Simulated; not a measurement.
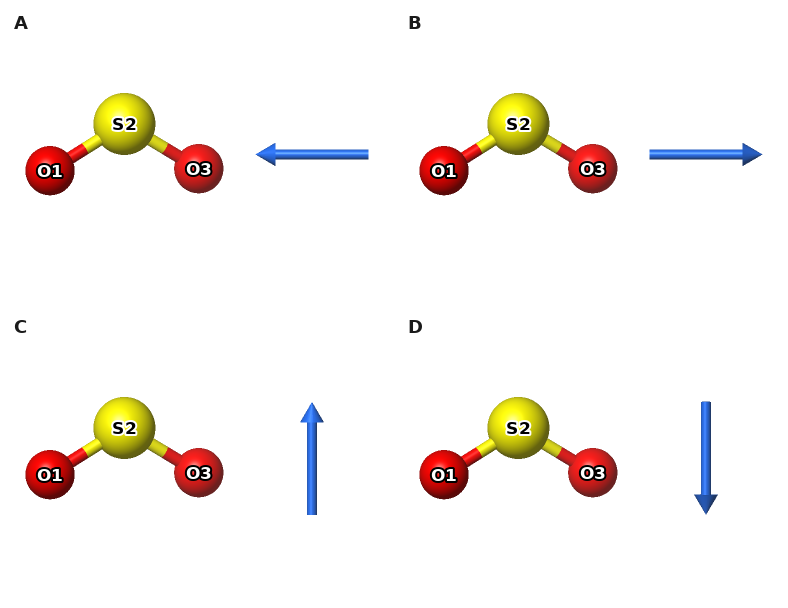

The same molecule four times, each with an arrow. The geometry was computed by an optimisation with PBE0-D4/def2-TZVP. No frequency run is at hand to confirm it as a minimum. Properties computed with RKS PBE0-D4/def2-TZVP.

Which arrow points along the dipole moment, from the negative to the positive end?

Answer. C. The dipole moment is 1.69 D; it points from the side of O1, O3 to the side of S2 (the outermost atoms at the two ends).

Timing: the PBE0-D4/def2-TZVP relaxation behind this (3 atoms in its input) needed 2.2 s of wall time on 4 threads of Arm Neoverse V2. The host was shared, and the program was a development build.
